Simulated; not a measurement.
# A thicker film of BN (110) from two thinner ones

In a field along its normal an insulating film takes a dipole p. Written as a length, p/(ε₀AE), it should grow by 1 − 1/ε for each ångström added.

How it was computed: unnamed code, plane waves with PAW datasets (the program's set soft_2), r2SCAN; zincblende films relaxed at a bulk in-plane lattice constant near the measured one, then held in weak fields of both signs with a dipole correction (A is the cell's area, E the outer field).

| run | distance between the outer atoms (Å) | p/(ε₀AE) (Å) |
| --- | --- | --- |
| 5 units | 5.103 | 5.734 |
| 8 units | 8.923 | 8.716 |
| 12 units | 14.027 | ? |

Q: Estimate the withheld value from the rows shown.

Two rows fix a line: slope = (8.716 − 5.734) / (8.923 − 5.103) = 0.7806, intercept 1.7507. That slope means ε = 1/(1 − 0.7806) = 4.56. At 14.027 it gives 0.7806 × 14.027 + 1.7507 = 12.700 Å, beyond the rows fitted. Rounding of the rows alone allows about ±0.003 Å there; two rows can't show whether the line holds.

The run itself gives 12.668 Å: a miss of −0.032 Å, or 0.3 % of the value. The length is met to within 1 %, though ε is more sensitive than the length: the two thickest films give ε = 4.43.

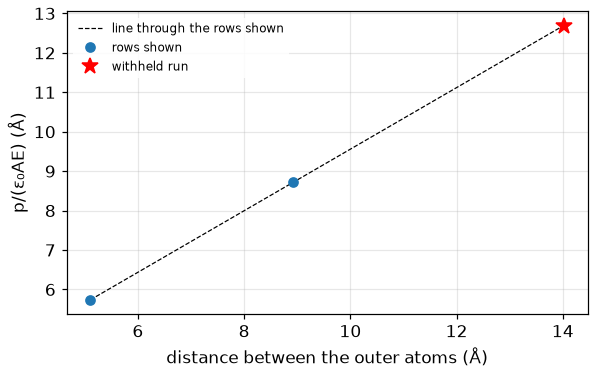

The fit and the withheld run.

Caveats: This is the electronic response alone. A unit is one step of the cut along the normal (a plane, a pair of planes or a cell), and the layers relax along it, away from their bulk spacing where the functional's lattice constant differs from the one held.

Measured cost of this study's runs, whether or not they are used above (r2SCAN, BN, k-mesh 10×8×1, cutoff 500 eV), all on 4 threads of Arm Neoverse V1, shared host:

| run | atoms | runs | wall time |
| --- | --- | --- | --- |
| relaxation of atoms | 10 | 3 | 52 to 89 s each |
| SCF | 10 | 3 | 18 to 20 s each |
| relaxation of atoms | 16 | 1 | 2.4 min |
| SCF | 16 | 3 | 35 to 36 s each |
| relaxation of atoms | 24 | 3 | 2.7 to 4.7 min each |
| SCF and DOS | 24 | 1 | 77 s |
| SCF | 24 | 2 | 70 to 71 s each |
